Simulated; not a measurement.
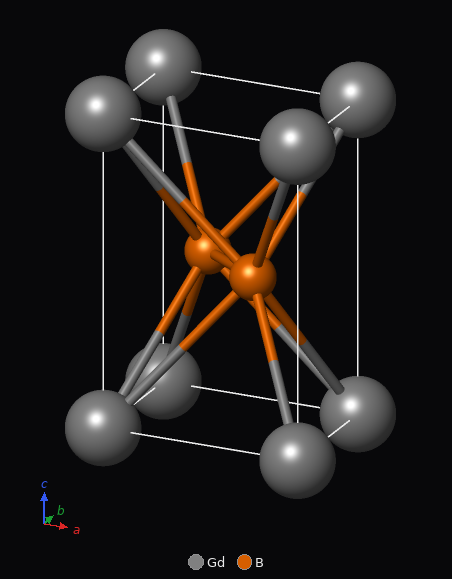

The image is a ball-and-stick drawing of a crystal, viewed slightly off an axis. The conventional unit cell is outlined; an atom on or near a face, edge or corner is repeated at each equivalent position.

Cell constants: a = 3.29 Å, b = 3.29 Å, c = 3.95 Å, α = 90.00°, β = 90.00°, γ = 120.00°.

Bond cut-offs: B–B up to 1.95 Å, B–Gd up to 3.45 Å (cut-off distances).

**Count the atoms and give the formula.**

GdB$_{2}$. The cell holds 1 Gd, 2 B, counting shared atoms by their share.

**What is the Hermann-Mauguin symbol of the space group?**

P6/mmm (No. 191), with Gd on 1a and B on 2d.

**Structure type?**

AlB₂ type.

The initial geometry was a structure type known for this compound. The geometry comes from a coarse first relaxation with DFT PBE, scalar-relativistic, plane waves, PAW.

Time and hardware: the PBE cell relaxation behind this (3 atoms in its input) took 6.2 s (wall time) on 4 threads of Arm Neoverse V1, with a peak memory of 0.35 GiB. The host was shared, so the time is rough. The program was a development build.
